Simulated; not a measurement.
# Na2CaMgP2O8 (P-3m1): band gap by G0W0 on HSE06

Aim: the quasiparticle gap of Na2CaMgP2O8 (P-3m1), starting from HSE06.

Method: HSE06, then G0W0 on it, plane waves, PAW, in the unnamed code.

## Step 1: The starting structure

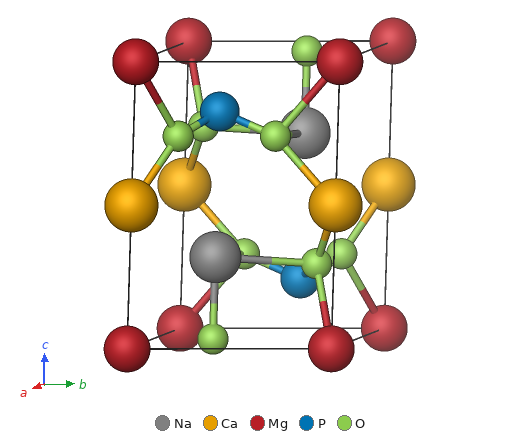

Start, viewed slightly off an axis; sodium grey, calcium orange, magnesium red, phosphorus blue, oxygen green. Bonds to atoms that aren't drawn are left out. Some periodic images of atoms are drawn too.

Geometry: measured cell, ions relaxed with LDA. The runs that relaxed it are not among those shown. The default PAW set here is soft_2. Its files were made with PBE.

## Step 2: HSE06 levels on the mesh and at listed points

HSE06 mixes in a quarter of exact exchange at short range.

This step: DFT, HSE06, plane waves, PAW.

Contents of input.yaml:

```yaml
crystal:
  lattice:
    - [5.309, 0.0, 0.0]
    - [-2.6545, 4.5977288687, 0.0]
    - [0.0, 0.0, 7.237]
  atoms:
    - { symbol: Na, position: [0.3333333333, 0.6666666667, 0.7042996018] }
    - { symbol: Na, position: [0.6666666667, 0.3333333333, 0.2957003982] }
    - { symbol: Ca, position: [0.0, 0.0, 0.5] }
    - { symbol: Mg, position: [0.0, 0.0, 0.0] }
    - { symbol: P, position: [0.3333333333, 0.6666666667, 0.1970762484] }
    - { symbol: P, position: [0.6666666667, 0.3333333333, 0.8029237516] }
    - { symbol: O, position: [0.3333333333, 0.6666666667, -0.0106699007] }
    - { symbol: O, position: [0.6666666667, 0.3333333333, 1.0106699007] }
    - { symbol: O, position: [0.174395379, 0.825604621, 0.271664958] }
    - { symbol: O, position: [0.174395379, 0.3487907579, 0.271664958] }
    - { symbol: O, position: [0.6512092421, 0.825604621, 0.271664958] }
    - { symbol: O, position: [0.825604621, 0.174395379, 0.728335042] }
    - { symbol: O, position: [0.3487907579, 0.174395379, 0.728335042] }
    - { symbol: O, position: [0.825604621, 0.6512092421, 0.728335042] }
kpoints:
  mp_grid: { grid: [6, 6, 2] }
  band_path:
    path:
      - [0.0, 0.0, 0.0]
      - [0.5, 0.0, 0.0]
      - [0.33333333, 0.33333333, 0.0]
      - [0.0, 0.0, 0.5]
      - [0.5, 0.0, 0.5]
      - [0.33333333, 0.33333333, 0.5]
      - [0.15, 0.0, 0.0]
    npoints: 1
hamiltonian:
  xc: hse06
scf:
  occupations: { method: fixed }
  n_extra_bands: 8
output:
  eigenvalues: true
```

Started as:

```sh
$ dft run input.yaml --threads 3 --pin off --max-ram 92160MiB --backend cuda --events-out ev --progress --plain --runs-dir out --devices 1 --max-vram 13GiB  # rebuilt from the run's record
```

Numbers of over 12 decimals in the logs are rounded to 6 here.

What it wrote:

```text
scf.n_extra_bands = 8 over 48 filled bands (N_el = 96.0): the run solves 56 bands
GPUs: using 1 of 1 available (devices: 1).
Engine: dft, x86_64-unknown-linux-gnu
Pseudopotentials: kind: paw
Pseudopotential: Na, paw, valence charge 9, recommended cutoff 420 eV (normal), Na.paw
Pseudopotential: Ca, paw, valence charge 10, recommended cutoff 420 eV (normal), Ca.paw
Pseudopotential: Mg, paw, valence charge 10, recommended cutoff 420 eV (normal), Mg.paw
Pseudopotential: P, paw, valence charge 5, recommended cutoff 420 eV (normal), P.paw
Pseudopotential: O, paw, valence charge 6, recommended cutoff 420 eV (normal), O.paw
Functional definition: HSE06
  parameter a = 0.25
  parameter omega = 0.11/bohr
  exchange = pbe_x - a*pbe_x_sr(omega) + a*exact_x_sr(omega)
  correlation = pbe_c
davidson cushion auto → on  (no smearing: the cushion is to keep the highest requested band from converging to the state above it; pin scf.eigensolver.cushion to override)
device memory: the entry about to start is reckoned to put 3.0 GiB on a device that reports 64.4 GiB free (of which the cap on the GPU budget leaves the run 13.0 GiB)
GPU FFT provider: cuFFT
GPU libraries: cuBLAS 13.8.2, cuFFT 12.4.0, cuSOLVER 12.3.4
Crystal: 14 atoms, lattice volume = 176.650 Å³
Basis set: ecut = 420 eV, 3439 PW (Γ)
Bands: 56, of which v1, the nominal top of the filled ones, is band 48 counted from 1 (47 counted from 0)
Symmetry: 12 space group operations
Space group: P-3m1 (ITA 164), of the structure as read, at distance tolerance 5.6e-5 Å
k-points: 14 of 72
Non-local potential: Na, projectors of the file, l = 0: 3, l = 1: 2, l = 2: 1
Non-local potential: Ca, projectors of the file, l = 0: 3, l = 1: 2, l = 2: 2
Non-local potential: Mg, projectors of the file, l = 0: 3, l = 1: 2, l = 2: 1
Non-local potential: P, projectors of the file, l = 0: 2, l = 1: 2, l = 2: 2
Non-local potential: O, projectors of the file, l = 0: 2, l = 1: 2, l = 2: 1
PAW form: soft (Blöchl's): semilocal exchange-correlation on the pseudo side does not see the compensation charge
PAW frozen core: Na, regenerated for the run's functional, and the local potential with it (the file was generated under x = pbe(κ = 0.804, μ = 0.219515), c = pbe(β = 0.066725))
PAW frozen core: Ca, regenerated for the run's functional, and the local potential with it (the file was generated under x = pbe(κ = 0.804, μ = 0.219515), c = pbe(β = 0.066725))
PAW frozen core: Mg, regenerated for the run's functional, and the local potential with it (the file was generated under x = pbe(κ = 0.804, μ = 0.219515), c = pbe(β = 0.066725))
PAW frozen core: P, regenerated for the run's functional, and the local potential with it (the file was generated under x = pbe(κ = 0.804, μ = 0.219515), c = pbe(β = 0.066725))
PAW frozen core: O, regenerated for the run's functional, and the local potential with it (the file was generated under x = pbe(κ = 0.804, μ = 0.219515), c = pbe(β = 0.066725))
PAW one-centre angular grid: Na, 110 points (default); XC on 96 Gauss nodes
PAW one-centre angular grid: Ca, 110 points (default); XC on 64 Gauss nodes
PAW one-centre angular grid: Mg, 110 points (default); XC on 96 Gauss nodes
PAW one-centre angular grid: P, 110 points (default); XC on 64 Gauss nodes
PAW one-centre angular grid: O, 110 points (default); XC on 96 Gauss nodes
Initial density: superposition of atomic densities (neutral atoms: chi_scale 0, normalization atom), corrected by the library's trained network
Initial wavefunctions: pseudopotential atomic-orbital guess
GPU buffer pool allocated for 64800 grid points (all kernels)
GPU transforms: local potential and band sums: pruned to the plane-wave sphere, on 36×36×50
Functional: x = pbe(κ = 0.804, μ = 0.219515), c = pbe(β = 0.066725), warm-up for x = pbe(κ = 0.804, μ = 0.219515) + 0.25 (exact − pbe) at short range (hse, ω = 0.207870 Å⁻¹), c = pbe(β = 0.066725); HSE06 as pw.x's `hse` composes it (authors' and Libxc's form: `xc: wpbeh`)
SCF iter   1: F=—  HF=-12777.374291 eV  |F-HF|=—  |Δ(HF+E_count)|=         —  Δρ=2.08e-3  dr2=1.32e-2  ethr=1.77e-3  ⟨swp⟩=10.6  Hψ=4096  notcnv=0
preconditioner: auto → none  [insulator: Δε(μ)=3.240 eV  Ē_g=16.612 eV  n_scr=40 (ndim 8)  ℏωp=25.3 eV  f_vac=0.067]
SCF iter   2: F=—  HF=-12777.375737 eV  |F-HF|=—  |Δ(HF+E_count)|=   1.45e-3  Δρ=1.24e-3  dr2=1.91e-3  ethr=1.38e-5  ⟨swp⟩=5.4  Hψ=2516  notcnv=0  defer=3
SCF iter   3: F=-12777.376457 eV  HF=-12777.376134 eV  |F-HF|=3.23e-4  |Δ(HF+E_count)|=   3.97e-4  Δρ=5.82e-4  dr2=3.51e-4  ethr=1.99e-6  ⟨swp⟩=4.1  Hψ=2179  notcnv=0
SCF 1 stopped early in 3 iterations: F = -12777.376457 eV  dr2 = 3.51e-4
  greatest PAW one-centre occupation: 1.000 electrons in one spin orbital (limit 2), on the Mg atom at site 3 (counted from 0), in its partial waves of l = 0
device memory: the entry about to start is reckoned to put 3.8 GiB (of the 3.8 GiB reckoned in all, the device holds 0.1 GiB already) on a device that reports 65.4 GiB free (of which the cap on the GPU budget leaves the run 12.9 GiB)
GPU FFT provider: cuFFT
GPU libraries: cuBLAS 13.8.2, cuFFT 12.4.0, cuSOLVER 12.3.4
Initial density: handed on by an earlier stage of this run
Initial wavefunctions: those handed on with the density
GPU buffer pool allocated for 64800 grid points (all kernels)
GPU transforms: local potential and band sums: pruned to the plane-wave sphere, on 36×36×50
Functional: x = pbe(κ = 0.804, μ = 0.219515) + 0.25 (exact − pbe) at short range (hse, ω = 0.207870 Å⁻¹), c = pbe(β = 0.066725); HSE06 as pw.x's `hse` composes it (authors' and Libxc's form: `xc: wpbeh`)
Exchange kernel: α = 0.2500, screened, ω = 0.2079 Å⁻¹, Wigner–Seitz truncation, v(0) = 1038.6845 eV·Å³, q-mesh 6×6×2, nearest image of the exchange supercell L = 14.47 Å, pair-density grid 25×25×36, without the augmentation charges, whose exchange is taken in its separable form by FFT convolution over the k-point mesh (sized by the pseudopotential files, 32×32×50 at the most), smooth part of the exact exchange by density-matrix convolution in up to 6.25 GiB of GPU memory as planned if the GPU has room (build and FFT work areas not counted)
Frozen-core exchange: fock
SCF iter   1: F=—  HF=-12778.734313 eV  |F-HF|=—  |Δ(HF+E_count)|=         —  Δρ=7.98e-3  dr2=9.82e-2  ethr=3.65e-6  ⟨swp⟩=9.3  Hψ=4036  notcnv=0
preconditioner: auto → none  [insulator: Δε(μ)=4.922 eV  Ē_g=19.345 eV  n_scr=40 (ndim 8)  ℏωp=25.3 eV  f_vac=0.071]
SCF iter   2: F=—  HF=-12778.700100 eV  |F-HF|=—  |Δ(HF+E_count)|=   3.42e-2  Δρ=4.39e-3  dr2=1.42e-2  ethr=3.65e-6  ⟨swp⟩=5.0  Hψ=3111  notcnv=0
SCF iter   3: F=—  HF=-12778.729846 eV  |F-HF|=—  |Δ(HF+E_count)|=   2.97e-2  Δρ=2.05e-3  dr2=6.24e-3  ethr=3.65e-6  ⟨swp⟩=5.0  Hψ=2492  notcnv=0
iter 4 solved again at ethr=2.02e-7 eV; its pass at ethr=3.65e-6 eV (dr2=1.94e-4 eV) is discarded
SCF iter   4: F=—  HF=-12778.727768 eV  |F-HF|=—  |Δ(HF+E_count)|=   2.08e-3  Δρ=4.21e-4  dr2=2.73e-4  ethr=2.02e-7  ⟨swp⟩=2.9  Hψ=3913  notcnv=0
SCF iter   5: F=—  HF=-12778.728524 eV  |F-HF|=—  |Δ(HF+E_count)|=   7.56e-4  Δρ=3.69e-4  dr2=2.21e-4  ethr=2.02e-7  ⟨swp⟩=5.7  Hψ=2374  notcnv=0  defer=4
SCF iter   6: F=-12778.728438 eV  HF=-12778.728463 eV  |F-HF|=2.51e-5  |Δ(HF+E_count)|=   6.10e-5  Δρ=1.26e-4  dr2=3.18e-5  ethr=2.02e-7  ⟨swp⟩=3.9  Hψ=2280  notcnv=0
SCF 2 stopped early in 6 iterations: F = -12778.728438 eV  dr2 = 3.18e-5
hybrid outer 1: dexx = +3.724e-2 eV, tail = 1.49e-4 eV
GPU FFT provider: cuFFT
GPU libraries: cuBLAS 13.8.2, cuFFT 12.4.0, cuSOLVER 12.3.4
GPU buffer pool allocated for 64800 grid points (all kernels)
GPU transforms: local potential and band sums: pruned to the plane-wave sphere, on 36×36×50
Exchange kernel: α = 0.2500, screened, ω = 0.2079 Å⁻¹, Wigner–Seitz truncation, v(0) = 1038.6845 eV·Å³, q-mesh 6×6×2, nearest image of the exchange supercell L = 14.47 Å, pair-density grid 25×25×36, without the augmentation charges, whose exchange is taken in its separable form by FFT convolution over the k-point mesh (sized by the pseudopotential files, 32×32×50 at the most), smooth part of the exact exchange by density-matrix convolution in up to 6.25 GiB of GPU memory as planned if the GPU has room (build and FFT work areas not counted)
Frozen-core exchange: fock
SCF iter   1: F=—  HF=-12778.728491 eV  |F-HF|=—  |Δ(HF+E_count)|=         —  Δρ=7.63e-5  dr2=4.64e-6  ethr=7.75e-7  ⟨swp⟩=5.3  Hψ=1868  notcnv=0
preconditioner: auto → none  [insulator: Δε(μ)=4.862 eV  Ē_g=19.241 eV  n_scr=40 (ndim 8)  ℏωp=25.3 eV  f_vac=0.078]
SCF iter   2: F=—  HF=-12778.728492 eV  |F-HF|=—  |Δ(HF+E_count)|=   6.18e-7  Δρ=2.50e-5  dr2=8.88e-7  ethr=4.39e-9  ⟨swp⟩=4.9  Hψ=2803  notcnv=0  defer=1
SCF iter   3: F=—  HF=-12778.728494 eV  |F-HF|=—  |Δ(HF+E_count)|=   2.36e-6  Δρ=2.49e-5  dr2=9.17e-7  ethr=6.62e-10  ⟨swp⟩=6.9  Hψ=2578  notcnv=0  defer=9
iter 4 solved again at ethr=1.99e-11 eV; its pass at ethr=6.62e-10 eV (dr2=1.91e-8 eV) is discarded
SCF iter   4: F=-12778.728494 eV  HF=-12778.728494 eV  |F-HF|=1.43e-8  |Δ(HF+E_count)|=   2.84e-7  Δρ=4.19e-6  dr2=1.97e-8  ethr=1.99e-11  ⟨swp⟩=3.4  Hψ=4094  notcnv=0
SCF 3 converged in 4 iterations: F = -12778.728494 eV  dr2 = 1.97e-8
hybrid outer 2: dexx = +2.522e-6 eV, tail = 7.46e-8 eV, Δε = 2.37e-3 eV (about 7.23e-5 eV left of the loop's levels)
the search or the solves at the SCF's close seem to have found levels that the self-consistency loop had missed (the run counts 4). By its estimate they hold under 1e-12 electrons; where the run keeps them, the occupations were computed again with them
device memory: the entry about to start is reckoned to put 1.1 GiB on a device that reports 51.8 GiB free (of which the cap on the GPU budget leaves the run 13.0 GiB)
NSCF: frozen V_eff on 7 k-points
hybrid SCF converged: 2 outer / 10 inner (+3 warm-up), last move |dexx| = 2.52e-6 eV, tail = 7.46e-8 eV
Stability not checked: this state was not tested for a lower state beside it, because the functional holds exact exchange (a hybrid, or Hartree-Fock), whose exchange loop this test does not read (fock_operator; see scf.lower_state_search)
Free energy (F): -12778.728494 eV
Frozen-core exchange: fock
Harris-Foulkes:  -12778.728494 eV  (|F-HF|=1.43e-8)
Internal energy: -12778.728494 eV  (E = F + TS)
E sigma→0 (E₀):  -12778.728494 eV
Fermi energy:    3.550594 eV
--- Per-component energies (eV) ---
  E_band       = -1236.466645
  E_kinetic    = 2186.906471
  E_local      = -7867.279705  (includes V_loc(G=0)·N_el)
  E_nonlocal   = 823.535725
  E_hartree    = 2764.334371
  E_xc         = -778.612959
  E_vxc        = -954.853970  (∫ρ·V_xc dr)
  E_exx        = -341.667464  (= α·E_x^exact, valence–valence)
  E_paw        = -3935.872320  (= ΣΔE_a)
  E_vpaw       = -270.127387  (= ΣTr[D̂ρ^β])
  E_aug_tail   = 0.019719  (compensation charges beyond the density's cutoff)
  E_ewald      = -5629.472820
  E_core_change = -0.619514  (= ΣΔE_core)
  E_smearing   = -0.000000  (= −TS)
  E_closure    = -0.000000  (closes the sum)
  Σ components = -12778.728494   (vs F -12778.728494, Δ=0.00e0)
--- Band table (eV; the first three rows and the last of 14) ---
  k-point 0: bands = [... 44 lower, 3.4137, 3.4765, 3.5216, 3.5216, 8.4135, 10.9181, 12.0089, 12.0089, ... 4 higher]
  k-point 1: bands = [... 44 lower, 3.4263, 3.4638, 3.4835, 3.4835, 9.4724, 9.7546, 11.8346, 11.8346, ... 4 higher]
  k-point 2: bands = [... 44 lower, 3.2521, 3.3128, 3.4026, 3.5506, 8.7503, 11.0891, 11.7851, 12.1671, ... 4 higher]
  k-point 13: bands = [... 44 lower, 3.1701, 3.1909, 3.1909, 3.2542, 10.8067, 11.2512, 11.2512, 12.1676, ... 4 higher]
```

Wall time 48 s (1 × NVIDIA H100 80GB HBM3 (shared by 6 runs) with 3 threads of AMD EPYC 7R13 (Zen 3), shared host); peak memory 1.8 GiB.

This step gave:

- gap: 4.862 eV
- valence top at: k = (0.150, 0.000, 0.000)
- conduction bottom at: Γ
- least direct gap: 4.892 eV
- exact-exchange fraction: 0.25

Over mesh and listed points the gap is 4.862 eV, from k = (0.150, 0.000, 0.000) to k = Γ. The least direct gap found is 4.892 eV, at k = Γ.

(Part 1 of 2 ends here.)

[Paths, hosts, dates, memory and timing lines, banners, echoed tables and standing remarks are left out of the program output.]

[Logs are printed without paths, hosts, clocks, repeated set-up lines and the standing remarks that a program may print on its own settings, such as how far it seeks lower states.]

[Runs of the session that timed out or met a known fault of the program may be left out.]

[Cells called generated may have been cut or substituted from an entry of the Crystallography Open Database or the Materials Project.]

[Hosts, paths, dates, database ids (printed as entryN), source tags and the programs' standing remarks are cut or masked in the printed files.]

[Where an RPA ε∞ is given, it is that of the G0W0 mesh and is not shown converged in it. Names of k-points follow the symmetry that the program found, which can be lower than the space group named. Band edges on a path are those of the sampled points; other points can move an edge, and change direct to indirect where valleys lie close.]

[Hybrid gaps are those of their k-mesh and are not shown converged in it.]
